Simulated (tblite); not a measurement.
**Geometry relaxation, with input and output: C$_{6}$H$_{14}$Si**

- system: C$_{6}$H$_{14}$Si
- method: GFN2-xTB geometry optimisation, gas phase (tblite 0.8.0)

It belongs to a series of runs on one base structure; here: C-C bond made double.

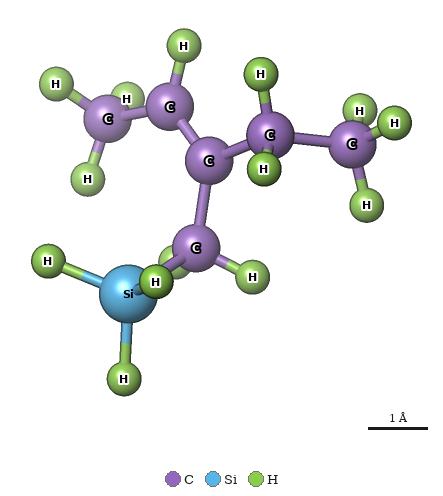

**Figure 1.** The starting structure (ball-and-stick view, seen at a tilt). Bond lengths as drawn: C–C 1.36 to 1.53 Å, C–H 1.09 to 1.11 Å, C–Si 1.87 Å and H–Si 1.48 to 1.49 Å.

**Summary**

| quantity | value |
| --- | --- |
| outcome | converged |
| total energy | −590.2856 eV |
| hardware | 1 CPU thread, shared host |
| wall time | 0.53 s |
| peak memory | 0.18 GiB |

**Input**
```
{"job": {"kind": "relax", "xc": "GFN2-xTB", "basis": "xTB"}, "charge": 0, "multiplicity": 1}
C     -1.550600     2.077600    -0.458000
C     -0.268200     1.549700     0.055700
C      0.180700     0.264000     0.064000
C      1.526300    -0.057400     0.653400
C      2.606500    -0.243400    -0.388900
C     -0.605900    -0.895500    -0.543400
Si    -1.635000    -1.904300     0.648200
H     -1.362600     2.760300    -1.292700
H     -2.057200     2.647400     0.331700
H     -2.255200     1.303500    -0.786900
H      0.376100     2.308000     0.501300
H      1.450400    -0.976800     1.272000
H      1.837200     0.730100     1.361300
H      2.392400    -1.083100    -1.064500
H      3.569300    -0.430100     0.084100
H      2.710100     0.661400    -0.996300
H      0.104300    -1.568300    -1.035700
H     -1.255700    -0.546500    -1.345800
H     -2.694400    -1.070200     1.286800
H     -2.291700    -3.020400    -0.070000
H     -0.785800    -2.489100     1.723100
```

The first line tells a small driver script what to run in tblite; the rest is the geometry in Å.

Launch command:
```bash
OMP_NUM_THREADS=1 python <driver script> task.json out
```

**Output**
```
step      E/eV     max force
  0    -590.15163    2.019
  1    -590.22000    1.446
  2    -590.24215    0.291
  3    -590.24744    0.181
  4    -590.25476    0.204
  5    -590.25835    0.179
  6    -590.26144    0.092
  7    -590.26271    0.068
  8    -590.26387    0.085
  9    -590.26490    0.082
 10    -590.26592    0.068
 11    -590.26688    0.065
 12    -590.26791    0.092
 13    -590.26899    0.114
 14    -590.27005    0.090
 15    -590.27105    0.073
 16    -590.27202    0.082
 17    -590.27289    0.073
 18    -590.27353    0.056
 19    -590.27398    0.052
 20    -590.27442    0.064
 21    -590.27498    0.069
 22    -590.27558    0.064
 23    -590.27608    0.046
 24    -590.27646    0.046
 25    -590.27682    0.053
 26    -590.27720    0.049
 27    -590.27753    0.039
 28    -590.27777    0.032
 29    -590.27795    0.039
 30    -590.27813    0.041
 31    -590.27833    0.033
 32    -590.27850    0.029
 33    -590.27864    0.029
 34    -590.27880    0.031
 35    -590.27900    0.036
 36    -590.27921    0.030
 37    -590.27940    0.029
 38    -590.27956    0.030
 39    -590.27969    0.030
 40    -590.27982    0.024
 41    -590.27995    0.026
 42    -590.28009    0.030
 43    -590.28023    0.029
 44    -590.28039    0.028
 45    -590.28055    0.028
 46    -590.28072    0.036
 47    -590.28089    0.042
 48    -590.28107    0.039
 49    -590.28128    0.037
 50    -590.28153    0.041
 51    -590.28182    0.050
 52    -590.28209    0.042
 53    -590.28229    0.029
 54    -590.28247    0.033
 55    -590.28268    0.037
 56    -590.28294    0.040
 57    -590.28321    0.042
 58    -590.28345    0.040
 59    -590.28365    0.035
 60    -590.28386    0.037
 61    -590.28405    0.037
 62    -590.28419    0.028
 63    -590.28427    0.026
 64    -590.28434    0.020
 65    -590.28440    0.019
 66    -590.28446    0.019
 67    -590.28451    0.019
 68    -590.28456    0.017
 69    -590.28461    0.021
 70    -590.28467    0.022
 71    -590.28473    0.016
 72    -590.28477    0.013
 73    -590.28480    0.016
 74    -590.28485    0.019
 75    -590.28491    0.020
 76    -590.28498    0.019
 77    -590.28504    0.018
 78    -590.28509    0.014
 79    -590.28513    0.016
 80    -590.28518    0.013
 81    -590.28522    0.014
 82    -590.28525    0.012
 83    -590.28528    0.013
 84    -590.28532    0.018
 85    -590.28538    0.020
 86    -590.28544    0.016
 87    -590.28548    0.014
 88    -590.28551    0.013
 89    -590.28553    0.014
 90    -590.28556    0.013
 91    -590.28558    0.009
```

**Trajectory as extended XYZ (Å, eV, eV/Å), 5 of the 92 frames kept, from step=0 to step=91**
```
21
Properties=species:S:1:pos:R:3:forces:R:3 step=0 energy=-590.15163
C    -1.5506    2.0776   -0.4580   -0.6600   0.0590  -0.1060
C    -0.2682    1.5497    0.0557    0.9980  -1.7210   0.3440
C     0.1807    0.2640    0.0640   -1.0740   1.2170  -0.3780
C     1.5263   -0.0574    0.6534   -0.2540  -0.3460   0.9260
C     2.6065   -0.2434   -0.3889    0.3380  -0.0270  -0.5890
C    -0.6059   -0.8955   -0.5434    0.9100   0.6880  -0.3400
Si   -1.6350   -1.9043    0.6482   -0.5840  -0.4110   1.0140
H    -1.3626    2.7603   -1.2927   -0.0780  -0.0480   0.0750
H    -2.0572    2.6474    0.3317    0.1320  -0.0280  -0.1590
H    -2.2552    1.3035   -0.7869    0.3290   0.1400   0.0440
H     0.3761    2.3080    0.5013   -0.1040  -0.1650  -0.1050
H     1.4504   -0.9768    1.2720   -0.0540   0.2460  -0.3810
H     1.8372    0.7301    1.3613   -0.1480  -0.0580  -0.3490
H     2.3924   -1.0831   -1.0645    0.0050   0.2530   0.2290
H     3.5693   -0.4301    0.0841   -0.0300  -0.0550   0.0200
H     2.7101    0.6614   -0.9963   -0.0730  -0.1490   0.0670
H     0.1043   -1.5683   -1.0357    0.0510   0.0410   0.1080
H    -1.2557   -0.5465   -1.3458    0.0080   0.1960   0.0280
H    -2.6944   -1.0702    1.2868    0.3500  -0.2170  -0.2180
H    -2.2917   -3.0204   -0.0700    0.1420   0.2130   0.0630
H    -0.7858   -2.4891    1.7231   -0.2040   0.1740  -0.2930
21
Properties=species:S:1:pos:R:3:forces:R:3 step=23 energy=-590.27608
C    -1.5624    2.0510   -0.4552    0.0010   0.0020  -0.0010
C    -0.2755    1.5219    0.0903    0.0100  -0.0200   0.0110
C     0.1673    0.2694    0.0481    0.0020  -0.0380   0.0260
C     1.4951   -0.0903    0.6639    0.0110  -0.0110   0.0020
C     2.5846   -0.2477   -0.3973    0.0160   0.0200  -0.0110
C    -0.5646   -0.8768   -0.5767    0.0090   0.0200  -0.0030
Si   -1.6146   -1.8579    0.6798    0.0220   0.0250  -0.0200
H    -1.3709    2.7262   -1.2903    0.0180  -0.0080  -0.0320
H    -2.0776    2.6292    0.3112   -0.0220  -0.0230   0.0240
H    -2.2205    1.2560   -0.7918   -0.0180   0.0120   0.0020
H     0.3465    2.2736    0.5626   -0.0080  -0.0110   0.0000
H     1.3965   -1.0289    1.2150   -0.0060   0.0100   0.0090
H     1.7996    0.6872    1.3680   -0.0130  -0.0090  -0.0060
H     2.3541   -1.0686   -1.0732    0.0170   0.0300  -0.0050
H     3.5477   -0.4476    0.0671   -0.0080  -0.0230   0.0170
H     2.6681    0.6669   -0.9794    0.0070   0.0060  -0.0360
H     0.1601   -1.5598   -1.0247   -0.0240   0.0180   0.0080
H    -1.2086   -0.5301   -1.3850    0.0190   0.0000   0.0020
H    -2.6210   -0.9886    1.2874   -0.0120   0.0090  -0.0180
H    -2.2493   -2.9559   -0.0548   -0.0290  -0.0040   0.0260
H    -0.7636   -2.4124    1.7343    0.0100  -0.0040   0.0040
21
Properties=species:S:1:pos:R:3:forces:R:3 step=46 energy=-590.28072
C    -1.5713    2.0202   -0.4453   -0.0130   0.0010  -0.0040
C    -0.2870    1.4952    0.1106    0.0040   0.0050   0.0000
C     0.1747    0.2511    0.0420   -0.0160  -0.0130  -0.0150
C     1.5053   -0.1008    0.6535   -0.0080  -0.0080   0.0070
C     2.6028   -0.2300   -0.4036    0.0050   0.0080  -0.0100
C    -0.5558   -0.8871   -0.5973   -0.0090  -0.0270   0.0060
Si   -1.6286   -1.8203    0.6759   -0.0030   0.0020   0.0050
H    -1.3719    2.6924   -1.2817    0.0090   0.0080   0.0010
H    -2.0992    2.5944    0.3155    0.0010  -0.0020   0.0110
H    -2.2252    1.2254   -0.7903   -0.0080  -0.0110   0.0060
H     0.3205    2.2409    0.6088    0.0000   0.0320  -0.0170
H     1.4151   -1.0450    1.1954    0.0070  -0.0220  -0.0040
H     1.7937    0.6723    1.3686    0.0170  -0.0040   0.0030
H     2.3725   -1.0202   -1.1146   -0.0110  -0.0020   0.0040
H     3.5569   -0.4618    0.0645    0.0020  -0.0020   0.0090
H     2.7044    0.7026   -0.9535    0.0030   0.0180  -0.0050
H     0.1633   -1.5842   -1.0290    0.0070   0.0030   0.0010
H    -1.1852   -0.5374   -1.4155    0.0250   0.0010   0.0040
H    -2.6118   -0.9057    1.2552   -0.0080  -0.0010  -0.0070
H    -2.3047   -2.9312   -0.0017    0.0070   0.0190   0.0020
H    -0.7773   -2.3539    1.7421   -0.0090  -0.0060   0.0010
21
Properties=species:S:1:pos:R:3:forces:R:3 step=68 energy=-590.28456
C    -1.5812    1.9826   -0.4291    0.0000  -0.0050   0.0000
C    -0.2762    1.4781    0.0986   -0.0040   0.0050  -0.0010
C     0.1899    0.2350    0.0382    0.0030   0.0130   0.0030
C     1.5260   -0.1139    0.6410    0.0020  -0.0010  -0.0090
C     2.6290   -0.1907   -0.4166   -0.0020   0.0040   0.0010
C    -0.5414   -0.9120   -0.5857    0.0060   0.0040   0.0020
Si   -1.6755   -1.7801    0.6797   -0.0030   0.0030   0.0000
H    -1.4143    2.6712   -1.2596    0.0080  -0.0090   0.0080
H    -2.1056    2.5342    0.3514    0.0060  -0.0040  -0.0050
H    -2.2236    1.1760   -0.7687   -0.0020   0.0040  -0.0090
H     0.3338    2.2389    0.5711    0.0040  -0.0070   0.0040
H     1.4466   -1.0806    1.1450    0.0130   0.0060   0.0060
H     1.8037    0.6357    1.3853   -0.0020  -0.0120  -0.0070
H     2.3931   -0.9360   -1.1735   -0.0030   0.0050   0.0100
H     3.5771   -0.4595    0.0447   -0.0040  -0.0020  -0.0070
H     2.7460    0.7711   -0.9113   -0.0160   0.0030   0.0040
H     0.1816   -1.6338   -0.9672   -0.0010  -0.0090  -0.0020
H    -1.1316   -0.5779   -1.4386   -0.0020   0.0010   0.0030
H    -2.6467   -0.8235    1.2096   -0.0030  -0.0050   0.0010
H    -2.3697   -2.8814    0.0062    0.0020   0.0020   0.0000
H    -0.8697   -2.3166    1.7791   -0.0050   0.0030  -0.0010
21
Properties=species:S:1:pos:R:3:forces:R:3 step=91 energy=-590.28558
C    -1.5695    1.9692   -0.4305    0.0010  -0.0020   0.0030
C    -0.2702    1.4648    0.1099    0.0060   0.0000  -0.0010
C     0.1957    0.2217    0.0527   -0.0020  -0.0070  -0.0030
C     1.5382   -0.1224    0.6432   -0.0080  -0.0010   0.0030
C     2.6258   -0.1652   -0.4314    0.0000   0.0020   0.0010
C    -0.5362   -0.9251   -0.5711    0.0010   0.0000  -0.0020
Si   -1.7005   -1.7694    0.6827    0.0030   0.0040   0.0000
H    -1.3899    2.6664   -1.2507   -0.0010   0.0020   0.0030
H    -2.1081    2.5105    0.3470   -0.0020   0.0050   0.0020
H    -2.2035    1.1647   -0.7897   -0.0030   0.0000  -0.0060
H     0.3385    2.2252    0.5843    0.0030   0.0030   0.0000
H     1.4787   -1.0975    1.1329   -0.0030  -0.0010   0.0020
H     1.8147    0.6187    1.3960   -0.0010   0.0000   0.0000
H     2.3848   -0.8986   -1.1977    0.0020  -0.0030  -0.0030
H     3.5850   -0.4304    0.0074    0.0070  -0.0010   0.0020
H     2.7194    0.8076   -0.9087   -0.0020   0.0060  -0.0050
H     0.1844   -1.6590   -0.9341   -0.0020   0.0030  -0.0020
H    -1.1106   -0.5932   -1.4359    0.0040  -0.0040   0.0000
H    -2.6768   -0.8032    1.1839   -0.0060   0.0030   0.0020
H    -2.3896   -2.8716    0.0057    0.0020  -0.0050   0.0020
H    -0.9192   -2.2962    1.8036    0.0010  -0.0020   0.0010
```

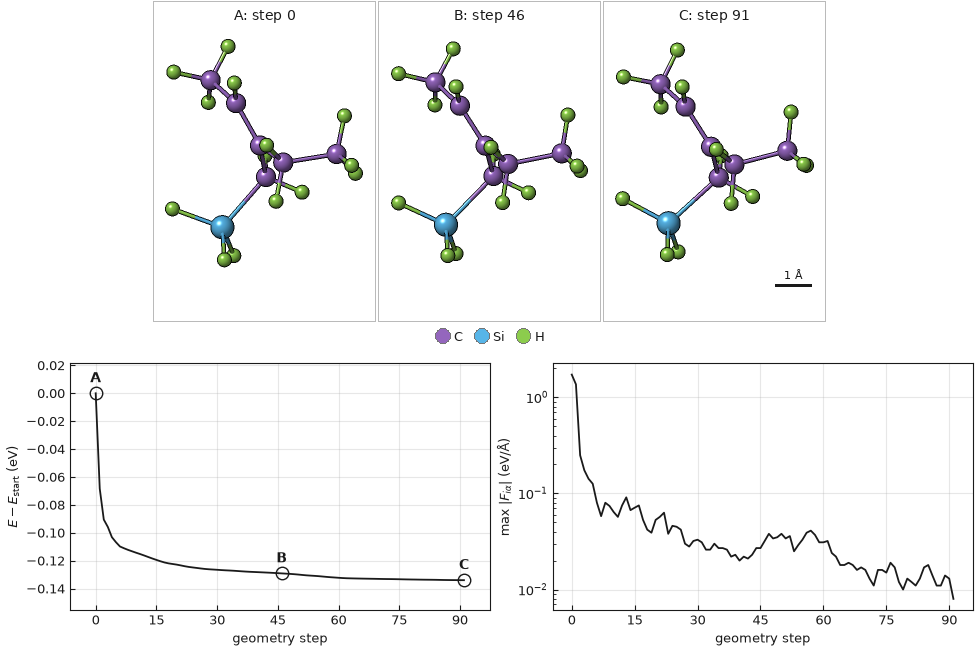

**Figure 2.** Frames of the relaxation (ball-and-stick view, seen at a tilt) above the curves, on which the letters mark them (steps are counted from 0).

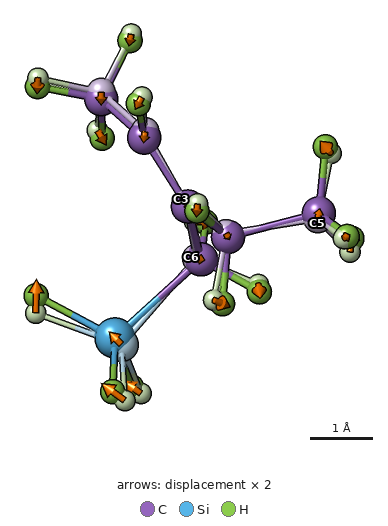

**Figure 3.** Start (faint) and end (solid) with the displacements as orange arrows, magnified 2 times (ball-and-stick view, seen at a tilt). The two geometries are laid on each other by the best rigid fit. The energy falls by 0.134 eV in 91 geometry steps. The largest force component goes from 1.7 to 0.008 eV/Å. The largest move after the best rigid fit is that of H19, 0.29 Å. Largest moves by element: H 0.29 Å, Si 0.15 Å, C 0.11 Å. Distances before and after: C6–Si7 1.870 → 1.908 Å, C2–C3 1.362 → 1.329 Å, C3–C6 1.527 → 1.497 Å, Si7–H19 1.492 → 1.462 Å. Among the angles that change: C3–C6–Si7 116.1° → 111.3°, H12–C4–H13 104.6° → 108.1°, H17–C6–H18 104.6° → 106.8°. (Atoms are counted from 1 in the order of the input.)

Hardware: one thread of Arm Neoverse V2. The machine was shared with other jobs.
